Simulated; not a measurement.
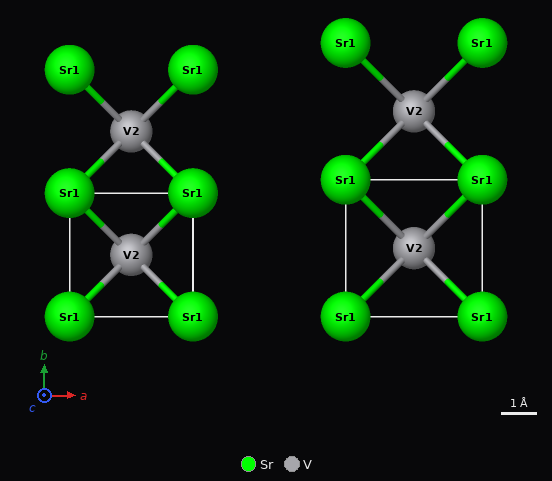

Two geometries of a crystal of SrV (built on the caesium chloride_221 type) (coarse preliminary run), drawn at one scale. One is the start of a relaxation, the other its converged end. Style: ball-and-stick. Shown: the cell of the calculation, repeated 1 × 2 × 1 with one cell outlined, along the c axis.

Method: DFT PBE, scalar-relativistic, plane waves, PAW. Set-up: plane-wave cutoff 420 eV; k-point mesh 6 × 6 × 6; occupations gaussian; smearing width 0.1 eV; collinear spin; cell and atoms relaxed; force threshold 0.04 eV/Å; at most 70 steps.

### Which geometry has the lower energy?

The right one is the relaxed one. Case: caesium chloride type (Pm-3m, No. 221). Over 4 accepted moves (6 points after the start) the energy falls by 290 meV per atom. All forces vanish by symmetry, so only the cell relaxes. The pressure goes from 13.14 to 0.10 GPa. The SCF was repeated twice at an unchanged geometry on a basis and grid sized afresh for the cell, which shifted the energy by 7.7 meV per atom at most. No atom moves by more than 0.005 Å relative to the cell. The volume changes by +36.1 %, with a = b = c 3.601 → 3.991 Å (+10.8 %). Some distances before and after: Sr1–V2 3.119 → 3.457 Å. The space group stays Pm-3m (No. 221). Cost: 29 s on 1 thread of Intel(R) Xeon(R) Platinum 8259CL CPU @ 2.50GHz (Skylake/Cascade Lake) (shared host), peak memory 0.4 GiB.
